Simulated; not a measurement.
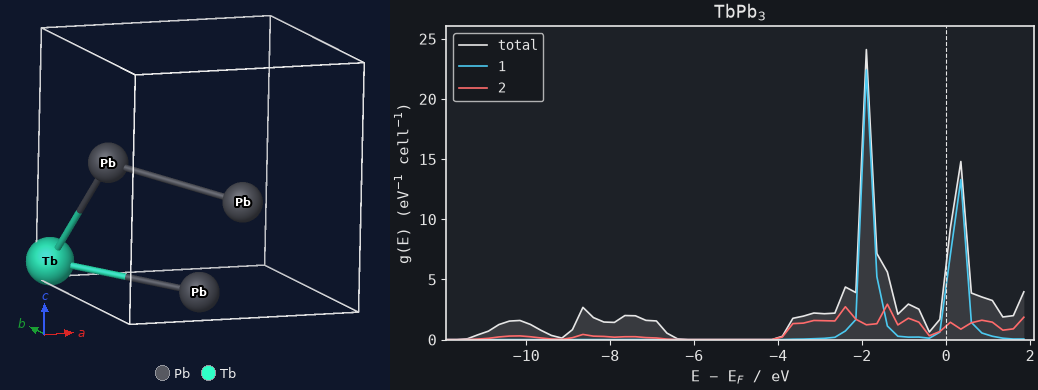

Density of states, beside the structure. Energies are counted from the Fermi level. The partial curves are projected on Löwdin-orthogonalised atomic shells.

Structure: TbPb$_{3}$, space group P1 (No. 1), 4 atoms in the cell, a distorted cell.

Computed with an electronic-structure code: DFT with PBE, PAW plane waves, Ueff = 2.02 eV on Tb f, no spin polarisation, 4×4×4 k mesh.

The numbered curves are projections. Which is which? The candidates: Pb 6p, Tb 4f.

1 is Tb 4f; 2 is Pb 6p.

What is the density of states at the Fermi level?

It is a metal. The density of states at the Fermi level isn't well fixed here: it changes fast, and within 0.3 eV it runs from 1.1 to 14 per eV and cell.

The open f shell carries no moment in this run, so this isn't likely the ground state. This magnetic state lies 1400 meV an atom above the lowest one found. The atoms aren't at rest in this cell (largest force 3.0 eV/Å), so the relaxed material can differ. The cell is at 6 GPa in this functional. Spin-orbit coupling is left out, which matters for Pb and Tb.

Run time: the run behind this (4 atoms in its input) took 3.4 min of wall time on one thread (processor not recorded). The program was a development build.
